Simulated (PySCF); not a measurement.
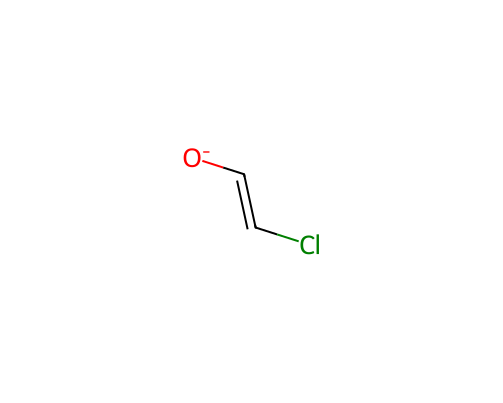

Source: calculation with PySCF.

A structural formula. Charge −1, singlet.

Give its SMILES.

[O-]/C=C/Cl

Give the formula, hydrogens included.

C2H2ClO, charge -1.

An optimisation with PBE0-D3(BJ)/def2-SVP gave a structure of which point group?

Cs.

Time and hardware: the PBE0-D3(BJ)/def2-SVP geometry optimisation behind this (6 atoms in its input) took 6.2 s (wall time) on one thread (processor not recorded).
